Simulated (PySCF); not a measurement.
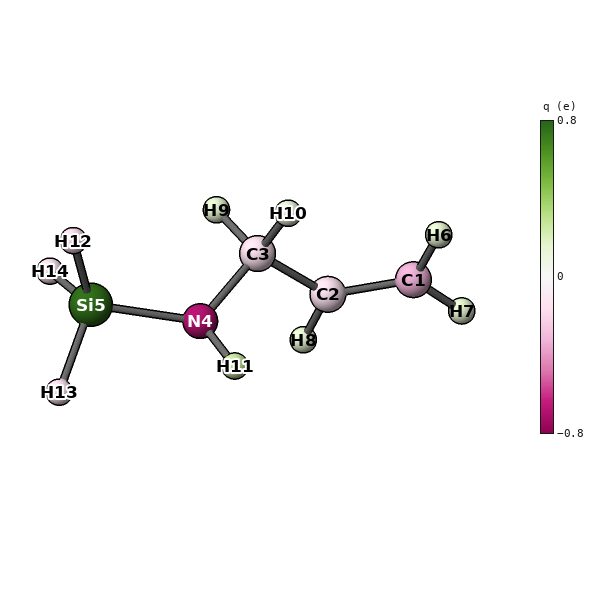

Atoms are coloured by their IAO charges. Computed geometry: GFN2-xTB optimisation. No frequency run is at hand to confirm it as a minimum. Level of theory: PBE0/pcSseg-1, gas phase (PySCF 2.14.0).

List the IAO charges.

```
atom  value (e)
  C1      −0.32
  C2      −0.14
  C3      −0.14
  N4      −0.68
 Si5       0.75
  H6       0.14
  H7       0.15
  H8       0.15
  H9       0.14
 H10       0.12
 H11       0.26
 H12      −0.17
 H13      −0.13
 H14      −0.14
```

The geometry is semi-empirical. Around Si such bond lengths and angles can be off by a tenth of an ångström or more and by several degrees, and values that hang on the shape move with them.

The PBE0/pcSseg-1 NMR shielding run behind this (14 atoms in its input) took 12 s of wall time on one thread (processor not recorded).
